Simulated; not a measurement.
# Geometry relaxation of SiHOF

SiHOF, computed with B3LYP/def2-SVP, RKS.

Figures and captions count atoms from 1; the log counts them from 0 in places.

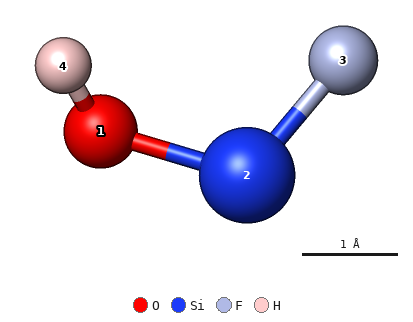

The starting structure (ball-and-stick view, seen on its broad side; atoms are numbered from 1 in the order of the input). Bond lengths as drawn: F–Si 1.60 Å, H–O 0.96 Å and O–Si 1.64 Å.

The input:
```yaml
basis:
  gaussian:
    orbitals: def2-SVP
crystal:
  periodic: [false, false, false]
  atoms:
    - {symbol: O, position_ang: [-0.615200, -0.884600, -0.276300]}
    - {symbol: Si, position_ang: [0.283900, 0.245700, 0.493100]}
    - {symbol: F, position_ang: [0.207000, 1.646500, -0.283100]}
    - {symbol: H, position_ang: [-1.564500, -0.765100, -0.338000]}
hamiltonian:
  xc: {name: B3LYP}
relax: {}
```

Run on 1 thread of Arm Neoverse V2, 24 GiB of memory available, shared host.

Launched with:
```bash
dft run job.yaml --threads 1 --pin off --max-ram 3480MiB --events-out events.jsonl --progress --plain --runs-dir runs
```

The program's output:
```
The last accepted step is kept in runs//last_step.txt (removed where the run ends without a failure and the disk answers)
Functional definition: B3LYP
  name "B3LYP"
  parameter a0 = 0.2
  parameter ax = 0.72
  parameter ac = 0.81
  exchange = (1 - a0 - ax)*slater_x + ax*b88_x + a0*exact_x
  correlation = (1 - ac)*vwn_rpa_c + ac*lyp_c
505 factors; integrals over basis functions are off by at most 3.2e-4 eV
mean field evaluation 1: about -12647.7832 eV, gradient 5.8e1 eV
mean field evaluation 2: about -12631.0471 eV, gradient 1.1e2 eV
mean field evaluation 4: about -12653.3693 eV, gradient 7.5e0 eV
mean field evaluation 8: about -12653.4544 eV, gradient 2.3e-2 eV
mean field -12653.45439249 eV, -465.0058721046 hartree, gradient 2.7e-5 eV, S^2 0.000000; 0 other end points of the search recorded, 0 dependent functions left out
the calculation of the forces begins
reference -12653.45457013 eV, -465.0058786329 hartree; 16, 16 occupied and 35, 35 virtual orbitals, 505 factors
relax step   1: F+E_penalty+E_count = -12653.45439249 eV  Δ(F+E_penalty+E_count) = +0.000e0 eV  max|allowed force component| = 1.558e0 eV/Å  Δτ_max = 0.0000 Å  (23 SCF iters, accepted)
these checks for a lower state are left out or cut short: starts, cluster_reference, orbital_swaps, neighbouring_geometries, increment
505 factors; integrals over basis functions are off by at most 3.1e-4 eV
mean field evaluation 16: about -12653.6143 eV, gradient 2.9e-1 eV
mean field -12653.61582164 eV, -465.0118045164 hartree, gradient 2.2e-5 eV, S^2 0.000000; 0 other end points of the search recorded, 0 dependent functions left out
the calculation of the forces begins
reference -12653.61599917 eV, -465.0118110404 hartree; 16, 16 occupied and 35, 35 virtual orbitals, 505 factors
relax step   2: F+E_penalty+E_count = -12653.61582164 eV  Δ(F+E_penalty+E_count) = -1.614e-1 eV  max|allowed force component| = 1.048e0 eV/Å  Δτ_max = 0.0985 Å  (29 SCF iters, accepted)
these checks for a lower state are left out or cut short: starts, cluster_reference, orbital_swaps, neighbouring_geometries, increment
505 factors; integrals over basis functions are off by at most 4.1e-4 eV
mean field -12653.60812320 eV, -465.0115216039 hartree, gradient 1.3e-5 eV, S^2 0.000000; 0 other end points of the search recorded, 0 dependent functions left out
the calculation of the forces begins
reference -12653.60830115 eV, -465.0115281435 hartree; 16, 16 occupied and 35, 35 virtual orbitals, 505 factors
relax step   3: F+E_penalty+E_count = -12653.60812320 eV  Δ(F+E_penalty+E_count) = +7.698e-3 eV  max|allowed force component| = 2.716e0 eV/Å  Δτ_max = 0.1968 Å  (28 SCF iters, rejected (line search))
these checks for a lower state are left out or cut short: starts, cluster_reference, orbital_swaps, neighbouring_geometries, increment
505 factors; integrals over basis functions are off by at most 3.2e-4 eV
mean field evaluation 32: about -12653.7233 eV, gradient 2.1e-5 eV
mean field -12653.72325651 eV, -465.0157526751 hartree, gradient 2.1e-5 eV, S^2 0.000000; 0 other end points of the search recorded, 0 dependent functions left out
the calculation of the forces begins
reference -12653.72343353 eV, -465.0157591806 hartree; 16, 16 occupied and 35, 35 virtual orbitals, 505 factors
relax step   4: F+E_penalty+E_count = -12653.72325651 eV  Δ(F+E_penalty+E_count) = -1.074e-1 eV  max|allowed force component| = 9.786e-1 eV/Å  Δτ_max = 0.0961 Å  (29 SCF iters, accepted)
these checks for a lower state are left out or cut short: starts, cluster_reference, orbital_swaps, neighbouring_geometries, increment
505 factors; integrals over basis functions are off by at most 4.0e-4 eV
mean field -12653.79070293 eV, -465.0182312852 hartree, gradient 2.8e-5 eV, S^2 0.000000; 0 other end points of the search recorded, 0 dependent functions left out
the calculation of the forces begins
reference -12653.79087896 eV, -465.0182377543 hartree; 16, 16 occupied and 35, 35 virtual orbitals, 505 factors
relax step   5: F+E_penalty+E_count = -12653.79070293 eV  Δ(F+E_penalty+E_count) = -6.745e-2 eV  max|allowed force component| = 4.656e-1 eV/Å  Δτ_max = 0.0999 Å  (28 SCF iters, accepted)
these checks for a lower state are left out or cut short: starts, cluster_reference, orbital_swaps, neighbouring_geometries, increment
505 factors; integrals over basis functions are off by at most 5.1e-4 eV
mean field -12653.76900399 eV, -465.0174338640 hartree, gradient 1.2e-5 eV, S^2 0.000000; 0 other end points of the search recorded, 0 dependent functions left out
the calculation of the forces begins
reference -12653.76917962 eV, -465.0174403184 hartree; 16, 16 occupied and 35, 35 virtual orbitals, 505 factors
relax step   6: F+E_penalty+E_count = -12653.76900399 eV  Δ(F+E_penalty+E_count) = +2.170e-2 eV  max|allowed force component| = 2.842e-1 eV/Å  Δτ_max = 0.1500 Å  (29 SCF iters, rejected (line search))
these checks for a lower state are left out or cut short: starts, cluster_reference, orbital_swaps, neighbouring_geometries, increment
505 factors; integrals over basis functions are off by at most 4.4e-4 eV
mean field -12653.81065102 eV, -465.0189643640 hartree, gradient 5.7e-5 eV, S^2 0.000000; 0 other end points of the search recorded, 0 dependent functions left out
the calculation of the forces begins
reference -12653.81082694 eV, -465.0189708290 hartree; 16, 16 occupied and 35, 35 virtual orbitals, 505 factors
relax step   7: F+E_penalty+E_count = -12653.81065102 eV  Δ(F+E_penalty+E_count) = -1.995e-2 eV  max|allowed force component| = 7.555e-2 eV/Å  Δτ_max = 0.0750 Å  (24 SCF iters, accepted)
these checks for a lower state are left out or cut short: starts, cluster_reference, orbital_swaps, neighbouring_geometries, increment
505 factors; integrals over basis functions are off by at most 4.3e-4 eV
mean field -12653.81143382 eV, -465.0189931315 hartree, gradient 2.4e-5 eV, S^2 0.000000; 0 other end points of the search recorded, 0 dependent functions left out
the calculation of the forces begins
reference -12653.81160964 eV, -465.0189995926 hartree; 16, 16 occupied and 35, 35 virtual orbitals, 505 factors
relax step   8: F+E_penalty+E_count = -12653.81143382 eV  Δ(F+E_penalty+E_count) = -7.828e-4 eV  max|allowed force component| = 2.351e-2 eV/Å  Δτ_max = 0.0214 Å  (22 SCF iters, accepted)
these checks for a lower state are left out or cut short: starts, cluster_reference, orbital_swaps, neighbouring_geometries, increment
505 factors; integrals over basis functions are off by at most 4.4e-4 eV
mean field -12653.81150152 eV, -465.0189956194 hartree, gradient 2.3e-5 eV, S^2 0.000000; 0 other end points of the search recorded, 0 dependent functions left out
the calculation of the forces begins
reference -12653.81167734 eV, -465.0190020806 hartree; 16, 16 occupied and 35, 35 virtual orbitals, 505 factors
relax step   9: F+E_penalty+E_count = -12653.81150152 eV  Δ(F+E_penalty+E_count) = -6.770e-5 eV  max|allowed force component| = 1.712e-2 eV/Å  Δτ_max = 0.0043 Å  (24 SCF iters, accepted)
these checks for a lower state are left out or cut short: starts, cluster_reference, orbital_swaps, neighbouring_geometries, increment
505 factors; integrals over basis functions are off by at most 4.4e-4 eV
mean field -12653.81150738 eV, -465.0189958349 hartree, gradient 2.1e-5 eV, S^2 0.000000; 0 other end points of the search recorded, 0 dependent functions left out
the calculation of the forces begins
reference -12653.81168319 eV, -465.0190022955 hartree; 16, 16 occupied and 35, 35 virtual orbitals, 505 factors
relax step  10: F+E_penalty+E_count = -12653.81150738 eV  Δ(F+E_penalty+E_count) = -5.863e-6 eV  max|allowed force component| = 9.781e-3 eV/Å  Δτ_max = 0.0009 Å  (18 SCF iters, accepted)
505 factors; integrals over basis functions are off by at most 4.4e-4 eV
mean field evaluation 64: about -12653.8086 eV, gradient 2.1e-2 eV
```

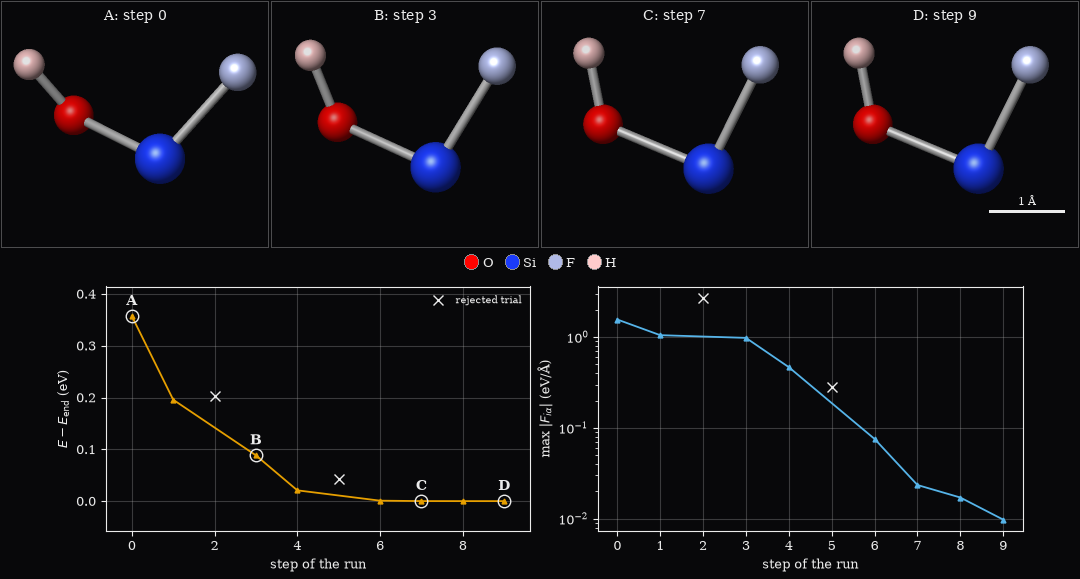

Frames of the relaxation (ball-and-stick view, seen at a tilt) above the curves, on which the letters mark them (the first geometry is step 0 here and step 1 in the log).

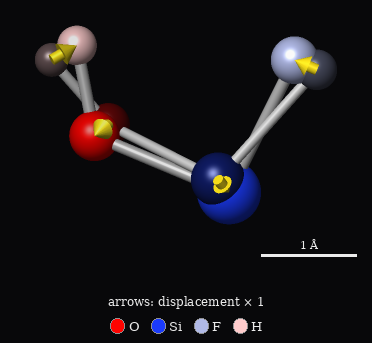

Start (faint) and end (solid) with the displacements as yellow arrows, at true length (ball-and-stick view, seen at a tilt). The two geometries are laid on each other by the best rigid fit. The atom that moves furthest after the best rigid fit is H4 (0.31 Å). By element the largest moves are H 0.31 Å, O 0.28 Å, F 0.26 Å, Si 0.24 Å. Among the contacts that change: Si2–F3 1.603 → 1.649 Å, O1–Si2 1.636 → 1.662 Å, O1–H4 0.959 → 0.970 Å. Among the angles that change: O1–Si2–F3 110.5° → 100.6°. The energy falls by 0.357 eV in 9 geometry steps. The largest force component goes from 1.6 to 0.0098 eV/Å. The line search rejected the trial steps at points 2, 5 (counted from 0) and went back. (Atoms are counted from 1 in the order of the input.)

```
mean field -12653.81150738 eV, -465.0189958349 hartree, gradient 2.1e-5 eV, S^2 0.000000; 1 other end points of the search recorded, 0 dependent functions left out
the calculation of the forces begins
reference -12653.81168319 eV, -465.0190022955 hartree; 16, 16 occupied and 35, 35 virtual orbitals, 505 factors
Total energy: -12653.81168319 eV, -465.0190022955 hartree
Atom 0 at    -0.706924    -0.893451    -0.011973 Å, force     0.008818     0.007331     0.003359 eV/Å
Atom 1 at     0.500253     0.159058     0.431866 Å, force    -0.009781    -0.009475    -0.003350 eV/Å
Atom 2 at    -0.034199     1.549752    -0.274391 Å, force     0.000355     0.002681    -0.000513 eV/Å
Atom 3 at    -1.447930    -0.572859    -0.549802 Å, force     0.000609    -0.000538     0.000504 eV/Å
Dipole moment:    -0.168403    -0.043649    -0.090239 e Å
```

Trajectory as extended XYZ (Å, eV, eV/Å), 10 frames, from step=1 to step=10:
```
4
Properties=species:S:1:pos:R:3:forces:R:3 step=1 energy=-12653.45439
O    -0.6152   -0.8846   -0.2763   -0.3076  -0.1660  -0.2078
Si    0.2839    0.2457    0.4931    1.3961  -0.6960   1.5584
F     0.2070    1.6465   -0.2831   -0.5038   0.9467  -0.8860
H    -1.5645   -0.7651   -0.3380   -0.5847  -0.0846  -0.4646
4
Properties=species:S:1:pos:R:3:forces:R:3 step=2 energy=-12653.61582
O    -0.6190   -0.9055   -0.2101   -1.0481   0.2098   0.0521
Si    0.3605    0.2194    0.5007    0.9256  -0.3851   0.5787
F     0.1261    1.6190   -0.2932   -0.4313   0.3642  -0.3391
H    -1.5564   -0.6904   -0.4017    0.5539  -0.1890  -0.2917
4
Properties=species:S:1:pos:R:3:forces:R:3 step=3 energy=-12653.60812 accepted=F
O    -0.6549   -0.9431   -0.0521   -2.1464   1.7561  -1.0646
Si    0.5038    0.1707    0.4792   -0.8009   0.2140  -0.8009
F    -0.0258    1.5694   -0.2944    0.2315  -0.8020   0.4904
H    -1.5120   -0.5545   -0.5369    2.7158  -1.1681   1.3751
4
Properties=species:S:1:pos:R:3:forces:R:3 step=4 energy=-12653.72326
O    -0.6431   -0.9228   -0.1344   -0.9442   0.6772   0.0451
Si    0.4331    0.1940    0.4910    0.1470  -0.1183  -0.2201
F     0.0497    1.5960   -0.2950   -0.1814  -0.2335   0.1194
H    -1.5286   -0.6247   -0.4659    0.9786  -0.3254   0.0556
4
Properties=species:S:1:pos:R:3:forces:R:3 step=5 energy=-12653.79070
O    -0.6925   -0.8899   -0.0541   -0.1272   0.3364   0.0384
Si    0.4894    0.1823    0.4509   -0.2994  -0.1435  -0.2668
F     0.0246    1.5954   -0.2695   -0.0391  -0.1905   0.0892
H    -1.5103   -0.6454   -0.5315    0.4656  -0.0024   0.1391
4
Properties=species:S:1:pos:R:3:forces:R:3 step=6 energy=-12653.76900 accepted=F
O    -0.7678   -0.8457    0.0679    0.2791  -0.0909  -0.2314
Si    0.5330    0.1519    0.3702   -0.2842  -0.0628   0.1295
F    -0.0208    1.5802   -0.2328    0.0583   0.0221  -0.1189
H    -1.4332   -0.6439   -0.6096   -0.0532   0.1316   0.2209
4
Properties=species:S:1:pos:R:3:forces:R:3 step=7 energy=-12653.81065
O    -0.7072   -0.8920   -0.0152    0.0018   0.0756  -0.0101
Si    0.4983    0.1641    0.4310   -0.0312  -0.0558  -0.0097
F    -0.0196    1.5629   -0.2703   -0.0302  -0.0255  -0.0080
H    -1.4603   -0.5925   -0.5499    0.0595   0.0058   0.0277
4
Properties=species:S:1:pos:R:3:forces:R:3 step=8 energy=-12653.81143
O    -0.7046   -0.8927   -0.0153   -0.0235  -0.0179   0.0058
Si    0.4991    0.1597    0.4339    0.0139  -0.0055   0.0001
F    -0.0331    1.5492   -0.2750   -0.0040   0.0235  -0.0032
H    -1.4502   -0.5737   -0.5479    0.0135  -0.0001  -0.0028
4
Properties=species:S:1:pos:R:3:forces:R:3 step=9 energy=-12653.81150
O    -0.7067   -0.8937   -0.0118   -0.0171   0.0035  -0.0115
Si    0.4995    0.1588    0.4315    0.0146   0.0083   0.0067
F    -0.0338    1.5504   -0.2743   -0.0026  -0.0057  -0.0001
H    -1.4478   -0.5730   -0.5497    0.0051  -0.0061   0.0048
4
Properties=species:S:1:pos:R:3:forces:R:3 step=10 energy=-12653.81151
O    -0.7069   -0.8935   -0.0120    0.0088   0.0073   0.0034
Si    0.5003    0.1591    0.4319   -0.0098  -0.0095  -0.0034
F    -0.0342    1.5498   -0.2744    0.0004   0.0027  -0.0005
H    -1.4479   -0.5729   -0.5498    0.0006  -0.0005   0.0005
```

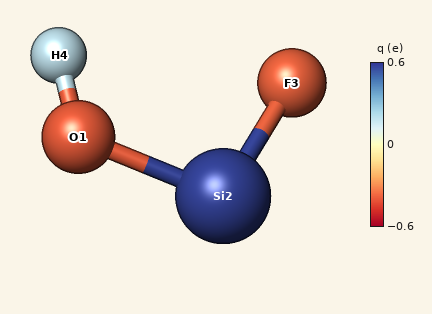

Mulliken charges, as the colour of each atom (ball-and-stick view, seen at a tilt; atoms are numbered from 1 in the order of the input). By element: O −0.39, Si +0.57, F −0.37 and H +0.19 e.

Results in brief:

```tsv
quantity	value
outcome	converged
total energy	−465.019002 hartree
basis functions	51
largest force	0.014 eV/Å
SCF solution under orbital rotations	stable
dipole moment	0.94 D
wall time	10 s
peak memory	0.12 GiB
```
